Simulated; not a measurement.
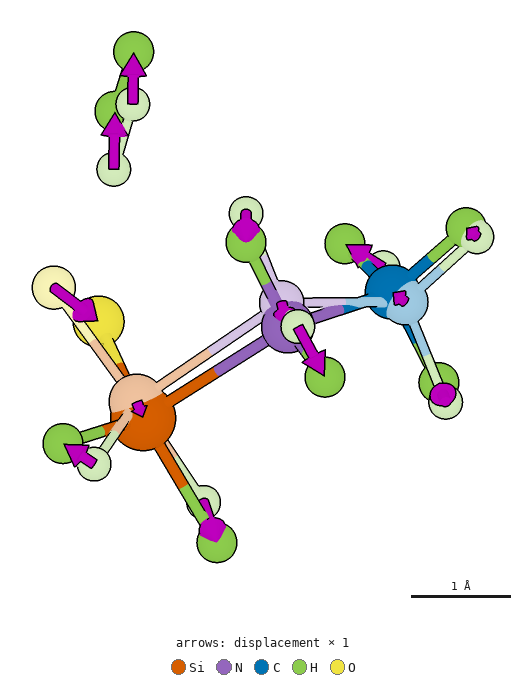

A relaxation of CH₉NOSi (started from a transition state, displaced along its imaginary mode). The starting structure is drawn faded, the final one solid; purple arrows show the displacements, at their true length. The two geometries are superimposed by the best rigid fit.

A ball-and-stick model, seen face on.

Computed with RKS PBE0-D4/def2-TZVP. Settings: force threshold 0.005 eV/Å; at most 200 steps.

### What happened in the run?

The atom that moves furthest after the best rigid fit is the O atom (0.72 Å). By element the largest moves are O 0.72 Å, H 0.70 Å, N 0.28 Å, C 0.18 Å, Si 0.18 Å. Near-neighbour distances that change, for instance: H–O 1.471 → 2.337 Å, O–Si 1.584 → 1.537 Å, H–N 0.975 → 1.018 Å, H–H 0.790 → 0.755 Å. Among the angles between lasting bonds that change: N–Si–H 103.5° → 96.8°, Si–N–C 117.1° → 110.7°, H–Si–O 118.7° → 122.4°. Among other motions, groups turn about N–Si by about 45°. Over 17 geometry steps the energy falls by 60.8 kJ/mol. The largest force component goes from 2.1 to 0.0015 eV/Å.

Cost: the PBE0-D4/def2-TZVP run behind this (13 atoms in its input) took 51 s of wall time on 4 threads of Arm Neoverse V1. Command: `dft run in.yaml --threads 4 --pin off --events-out ev --progress --plain --max-ram 9574MiB`. The host was shared with other jobs. The program was a development build.
